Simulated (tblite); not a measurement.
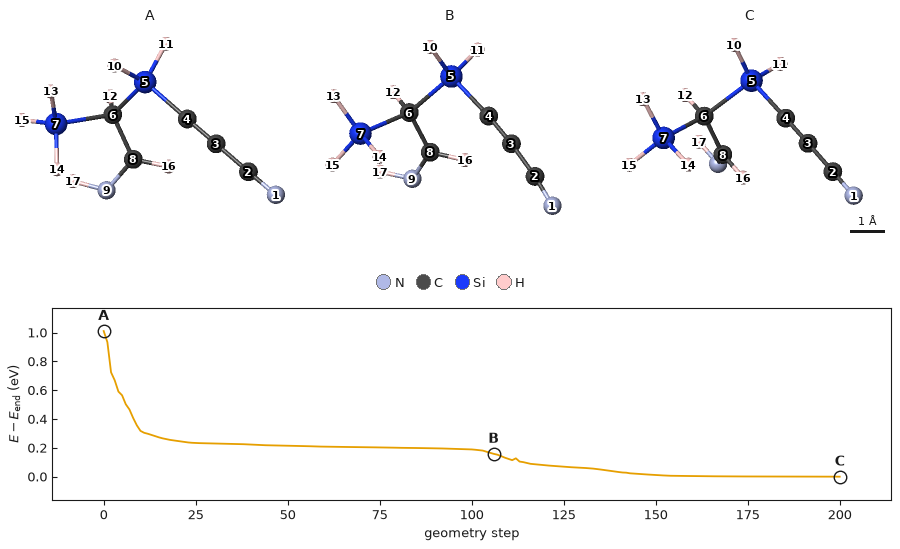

Frames of a relaxation of C$_{5}$H$_{8}$N$_{2}$Si$_{2}$, marked on the history of the run. Style: ball-and-stick. Shown at a tilt.

Computed with GFN2-xTB geometry optimisation, gas phase (tblite 0.8.0). 

> What happens along the run?

The largest move after the best rigid fit is that of H17, 2.13 Å. By element the largest moves are H 2.13 Å, N 1.47 Å, Si 0.86 Å, C 0.61 Å. Some distances before and after: Si5–C6 1.869 → 1.911 Å, C6–Si7 1.876 → 1.918 Å, C4–Si5 1.813 → 1.853 Å, C8–N9 1.296 → 1.256 Å. Bond angles that change, for instance: C6–C8–N9 115.7° → 128.4°, C6–C8–H16 123.8° → 115.6°, Si5–C6–Si7 106.2° → 113.7°. Among other motions, groups turn about C6–C8 by about 80°, Si5–C6 by about 45°, C6–Si7 by about 45°. The energy falls by 1.011 eV in 200 geometry steps. From step 0 to 106: H15 moves most (1.55 Å), energy −0.853 eV. From step 106 to 200: H17 moves most (1.33 Å), energy −0.158 eV.

| step | E − E(0), eV |
| --- | --- |
| 0 | 0.0000 |
| 1 | -0.0768 |
| 2 | -0.2865 |
| 3 | -0.3422 |
| 4 | -0.4200 |
| 5 | -0.4461 |
| 6 | -0.5082 |
| 7 | -0.5444 |
| 8 | -0.6031 |
| 9 | -0.6543 |
| 10 | -0.6930 |
| 20 | -0.7628 |
| 30 | -0.7800 |
| 40 | -0.7882 |
| 50 | -0.7964 |
| 60 | -0.8023 |
| 70 | -0.8064 |
| 80 | -0.8103 |
| 90 | -0.8139 |
| 100 | -0.8217 |
| 110 | -0.8875 |
| 120 | -0.9321 |
| 130 | -0.9491 |
| 140 | -0.9789 |
| 150 | -0.9993 |
| 160 | -1.0066 |
| 170 | -1.0090 |
| 180 | -1.0098 |
| 190 | -1.0105 |
| 200 | -1.0108 |

The GFN2-xTB geometry optimisation behind this (17 atoms in its input) took 1.4 s on one thread of Arm Neoverse V2, with a peak memory of 0.24 GiB. The host was shared with other jobs.
